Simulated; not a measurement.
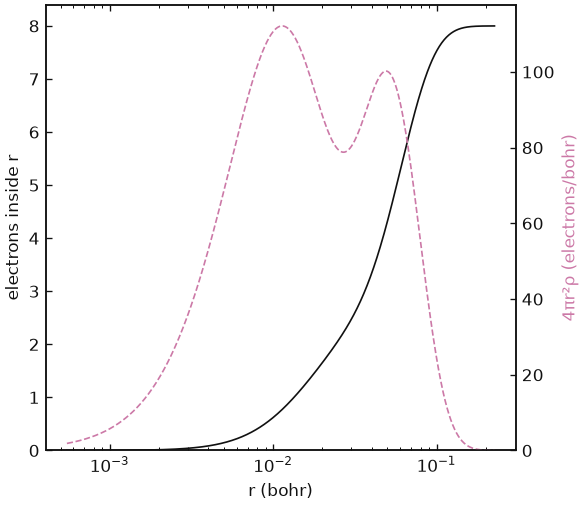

System: the U⁸⁴⁺ ion, configuration [He] 2s2 2p4 (high spin). All numbers are computed, not measured: non-relativistic Kohn-Sham, TPSS, spin-polarised, spherical densities, point nucleus (the in-house radial solver).

The plot shows the number of electrons inside radius r (solid) and the radial density 4πr²ρ (dashed).

Read the plot.

The count levels off at 8 electrons. Half of them lie within 0.0468 bohr, 90 % within 0.0894 bohr and 99 % within 0.132 bohr. The radial density has a minimum at 0.0269 bohr, where the count stands at 2.2; this parts the shells that the density resolves.

The run behind this needed 0.05 s (wall time) on one thread (processor not recorded).
